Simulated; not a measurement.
## Single-point calculation of CsY3

System: CsY3 (R-3c, 8 atoms in the cell).
Method: DFT PBE, scalar-relativistic, plane waves, PAW, no spin polarisation.

The structure was made by swapping elements on the sites of another compound; it need not be a known phase. It belongs to a series of runs on one base structure; here: the structure that the rattled A15 type (Pm-3n, No. 223) fell into. Figures and captions count atoms from 1; the log counts them from 0 in places.

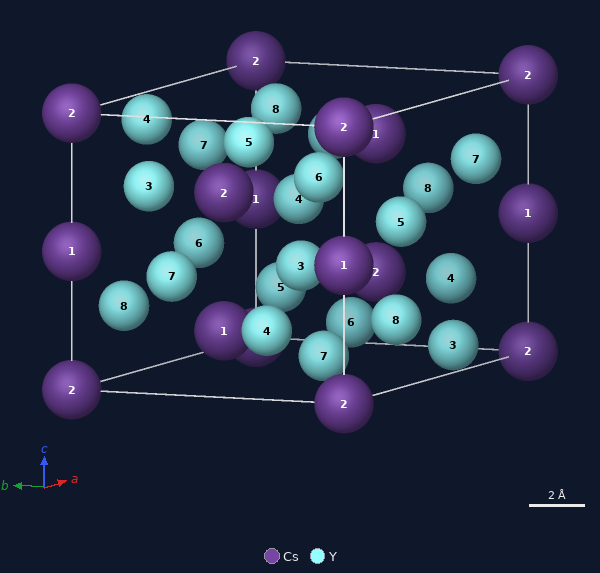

Fig. 1: The input geometry (spheres-only view of the cell 3 times as large as that of the calculation, set on its symmetry axes, seen at an oblique angle; atoms are numbered from 1 in the order of the input).

## The input
```yaml
crystal:
  lattice:
    - [5.0534900176, 2.917633822, 3.4646440513]
    - [-5.0534900176, 2.917633822, 3.4646440513]
    - [0.0, -5.835267644, 3.4646440513]
  atoms:
    - { symbol: Cs, position: [0.5, 0.5, 0.5] }
    - { symbol: Cs, position: [0.0, 0.0, 0.0] }
    - { symbol: "Y", position: [0.75, 0.4665008073, 0.0334991927] }
    - { symbol: "Y", position: [0.25, 0.5334991927, 0.9665008073] }
    - { symbol: "Y", position: [0.9665008073, 0.25, 0.5334991927] }
    - { symbol: "Y", position: [0.0334991927, 0.75, 0.4665008073] }
    - { symbol: "Y", position: [0.4665008073, 0.0334991927, 0.75] }
    - { symbol: "Y", position: [0.5334991927, 0.9665008073, 0.25] }
basis:
  ecutwfc: 420
kpoints:
  mp_grid: { grid: [3, 3, 3] }
hamiltonian:
  xc: pbe
scf:
  occupations: { method: gaussian, width: 0.1 }
  lower_state_search: "off"
output:
  forces: true
  stress: true
  eigenvalues: true
```

Run as:
```bash
dft run input.yaml --threads 1 --pin off --max-ram 2560MiB --backend cpu --events-out ev --progress --plain --runs-dir out
```

## Log
```
Engine: dft, x86_64-unknown-linux-gnu
Pseudopotentials: kind: paw
Pseudopotential: Cs, paw, valence charge 9, recommended cutoff 420 eV (normal), Cs.paw
Pseudopotential: Y, paw, valence charge 11, recommended cutoff 420 eV (normal), Y.paw
Functional definition: PBE
  parameter kappa = 0.804
  parameter beta = 0.06672455060314922
  exchange = pbe_x(kappa = kappa, mu = beta*pi^2/3)
  correlation = pbe_c(beta = beta)
Crystal: 8 atoms, lattice volume = 306.501 Å³
Basis set: ecut = 420 eV, 6017 PW (Γ), exchange–correlation on 96×96×96 points (8 copies of the dense FFT grid, shifted against one another)
Bands: 51, of which v1, the nominal top of the filled ones, is band 42 counted from 1 (41 counted from 0)
Symmetry: 12 space group operations
Space group: R-3c (ITA 167), of the structure as read, at distance tolerance 6.7e-5 Å
k-points: 6 of 27
Non-local potential: Cs, projectors of the file, l = 0: 3, l = 1: 2, l = 2: 2, l = 3: 2
Non-local potential: Y, projectors of the file, l = 0: 3, l = 1: 2, l = 2: 2, l = 3: 1
PAW form: soft (Blöchl's): semilocal exchange-correlation on the pseudo side does not see the compensation charge
PAW one-centre angular grid: Cs, 194 points (default); XC on 64 Gauss nodes
PAW one-centre angular grid: Y, 590 points (default); XC on 64 Gauss nodes
Initial density: superposition of atomic densities (neutral atoms: chi_scale 0, normalization atom), corrected by the library's trained network
Initial wavefunctions: pseudopotential atomic-orbital guess
Functional: x = pbe(κ = 0.804, μ = 0.2195149727645171), c = pbe(β = 0.06672455060314922)
SCF iter   1: F=—  HF=-34428.290839 eV  |F-HF|=—  |Δ(HF+E_count)|=         —  Δρ=2.79e-3  dr2=3.15e-2  ethr=1.77e-3  ⟨swp⟩=8.0  Hψ=1338  notcnv=0
preconditioner: auto → Kerker (q_TF=auto, 2.199 Å⁻¹)  [metal: Δε(μ)=0.044 eV  Ē_g=4.867 eV  σ=0.100 eV  W_gap=0.24  n_scr=62 (ndim 8)  ℏωp=12.0 eV  f_vac=0.000  D(μ)=16.45/eV (n_scr^D=170)]
SCF iter   2: F=—  HF=-34428.295011 eV  |F-HF|=—  |Δ(HF+E_count)|=   4.17e-3  Δρ=1.69e-3  dr2=1.51e-2  ethr=3.75e-5  ⟨swp⟩=2.0  Hψ=380  notcnv=0
SCF iter   3: F=—  HF=-34428.294409 eV  |F-HF|=—  |Δ(HF+E_count)|=   6.02e-4  Δρ=2.41e-4  dr2=3.38e-4  ethr=1.80e-5  ⟨swp⟩=2.0  Hψ=375  notcnv=0
SCF iter   4: F=—  HF=-34428.294391 eV  |F-HF|=—  |Δ(HF+E_count)|=   1.77e-5  Δρ=9.16e-5  dr2=5.48e-5  ethr=4.03e-7  ⟨swp⟩=2.0  Hψ=507  notcnv=0
SCF iter   5: F=—  HF=-34428.294272 eV  |F-HF|=—  |Δ(HF+E_count)|=   1.19e-4  Δρ=2.63e-5  dr2=3.42e-6  ethr=6.53e-8  ⟨swp⟩=2.0  Hψ=450  notcnv=0
SCF iter   6: F=—  HF=-34428.294273 eV  |F-HF|=—  |Δ(HF+E_count)|=   8.64e-7  Δρ=6.99e-6  dr2=2.12e-7  ethr=4.07e-9  ⟨swp⟩=2.2  Hψ=431  notcnv=0
SCF iter   7: F=-34428.294273 eV  HF=-34428.294273 eV  |F-HF|=2.08e-9  |Δ(HF+E_count)|=   8.64e-8  Δρ=1.62e-6  dr2=1.00e-8  ethr=1.19e-10  ⟨swp⟩=9.0  Hψ=1272  notcnv=0
SCF 1 converged in 7 iterations: F = -34428.294273 eV  dr2 = 1.00e-8
  greatest PAW one-centre occupation: 0.994 electrons in one spin orbital (limit 2), on the Y atom at site 5 (counted from 0), in its partial waves of l = 0
SCF converged after 7 iterations
Free energy (F): -34428.294273 eV
Harris-Foulkes:  -34428.294273 eV  (|F-HF|=2.08e-9)
Internal energy: -34428.213055 eV  (E = F + TS)
E sigma→0 (E₀):  -34428.253664 eV
Entropy (-TS):   -0.081218 eV (-10.152 meV/atom)
Fermi energy:    8.255201 eV
--- Per-component energies (eV) ---
  E_band       = -882.291723
  E_kinetic    = 2107.878068
  E_local      = -4471.043345  (includes V_loc(G=0)·N_el)
  E_nonlocal   = 363.487117
  E_hartree    = 1459.435950
  E_xc         = -1382.764996
  E_vxc        = -1439.956071  (∫ρ·V_xc dr)
  E_paw        = -27086.031062  (= ΣΔE_a)
  E_vpaw       = -361.529506  (= ΣTr[D̂ρ^β])
  E_aug_tail   = 0.000015  (compensation charges beyond the density's cutoff)
  E_ewald      = -5419.174803
  E_smearing   = -0.081218  (= −TS)
  E_closure    = 0.000000  (closes the sum)
  Σ components = -34428.294273   (vs F -34428.294273, Δ=0.00e0)
--- Forces (eV/Å), atoms counted from 1 ---
  atom   1  Cs    -0.00000000    -0.00000000    -0.00000000
  atom   2  Cs    -0.00000000    -0.00000000    -0.00000000
  atom   3  Y     -0.03335832     0.05777831     0.00000000
  atom   4  Y      0.03335832    -0.05777831    -0.00000000
  atom   5  Y      0.03335832     0.05777831     0.00000000
  atom   6  Y     -0.03335832    -0.05777831    -0.00000000
  atom   7  Y      0.06671665     0.00000000    -0.00000000
  atom   8  Y     -0.06671665    -0.00000000     0.00000000
  max |Σ_I F_I| component: 2.78e-17 eV/Å
--- Stress (GPa, compression-positive) ---
        0.216051       0.000000       0.000000
        0.000000       0.216051      -0.000000
        0.000000       0.000000      -0.018885
  P = ⅓ Tr σ = 0.1377 GPa (1.377 kbar)
--- Band table (eV; the first three rows and the last of 6) ---
  k-point 0: bands = ["-34.9315", "-34.9084", "-34.9084", "-34.8901", "-34.8801", "-34.8801", "-15.0739", "-15.0739", "-15.0406", "-15.0074", "-15.0074", "-14.9578", "-14.9211", "-14.9211", "-14.8972", "-14.8972", "-14.8853", "-14.8853", "-14.8770", "-14.7879", "-14.7403", "-14.6706", "-14.6706", "-14.6237", "-14.1772", "-14.1487", "-1.2750", "-1.2750", "-1.2585", "-1.2585", "-1.2240", "-1.0775", "4.3645", "6.5206", "6.5206", "7.4747", "7.9093", "7.9491", "7.9491", "8.0037", "8.0677", "8.0677", "8.0907", "8.2238", "8.2238", "8.9445", "9.0895", "9.0895", "9.1956", "9.2000", "9.2000"]
  k-point 1: bands = ["-34.9254", "-34.9141", "-34.9036", "-34.8933", "-34.8817", "-34.8807", "-15.0762", "-15.0740", "-15.0181", "-15.0177", "-14.9832", "-14.9403", "-14.9255", "-14.9149", "-14.9038", "-14.8962", "-14.8882", "-14.8517", "-14.8399", "-14.8009", "-14.7701", "-14.7457", "-14.6654", "-14.6469", "-14.1597", "-14.1474", "-1.2911", "-1.2852", "-1.2631", "-1.2553", "-1.1911", "-1.1197", "4.9458", "6.0809", "6.8578", "7.1756", "7.4761", "7.5216", "7.7468", "7.8599", "8.1039", "8.2316", "8.2711", "8.3796", "8.5856", "8.7498", "8.8714", "8.9661", "9.0144", "9.2555", "9.6709"]
  k-point 2: bands = ["-34.9187", "-34.9139", "-34.9069", "-34.8906", "-34.8875", "-34.8812", "-15.0763", "-15.0330", "-15.0247", "-14.9966", "-14.9792", "-14.9402", "-14.9285", "-14.9109", "-14.9048", "-14.8924", "-14.8893", "-14.8455", "-14.8346", "-14.8053", "-14.7913", "-14.7366", "-14.7288", "-14.6573", "-14.1508", "-14.1417", "-1.3301", "-1.2806", "-1.2562", "-1.2507", "-1.1995", "-1.1139", "5.5613", "6.1313", "6.3390", "7.2018", "7.2455", "7.5244", "7.7081", "7.9216", "8.0262", "8.1709", "8.2897", "8.4087", "8.5995", "8.7007", "8.9394", "8.9874", "9.2121", "9.2163", "9.5179"]
  k-point 5: bands = ["-34.9175", "-34.9079", "-34.9040", "-34.8969", "-34.8882", "-34.8844", "-15.0343", "-15.0256", "-15.0171", "-14.9938", "-14.9772", "-14.9388", "-14.9251", "-14.9143", "-14.9064", "-14.8887", "-14.8882", "-14.8600", "-14.8400", "-14.8065", "-14.7687", "-14.7486", "-14.7466", "-14.7107", "-14.1399", "-14.1394", "-1.3135", "-1.2978", "-1.2622", "-1.2543", "-1.2012", "-1.1204", "5.7555", "6.4884", "6.6911", "6.7889", "7.1708", "7.4305", "7.7701", "7.8280", "7.9088", "8.2850", "8.3470", "8.3719", "8.6043", "8.6326", "8.7100", "8.7918", "8.8738", "9.1302", "9.4315"]
```

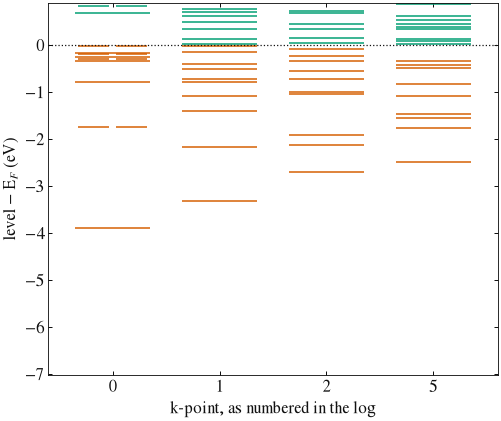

Fig. 2: Kohn–Sham levels near the Fermi level (dotted) at the few k-points that the log prints; levels within 0.02 eV of each other stand side by side. The system is metallic on the full mesh.

## Key numbers

- outcome: converged
- space group (tolerance 0.01 Å): R-3c (167)
- electrons treated: 84
- free energy: −34428.2943 eV
- Fermi energy: 8.255 eV
- gap on the k-point mesh: none (metallic)
- pressure: 0.14 GPa
- largest force (length of the vector): 0.067 eV/Å
- hardware: 1 thread of Intel Xeon (Granite Rapids), 128 GiB of memory available, shared host
- wall time: 3.6 s
- peak memory: 0.53 GiB
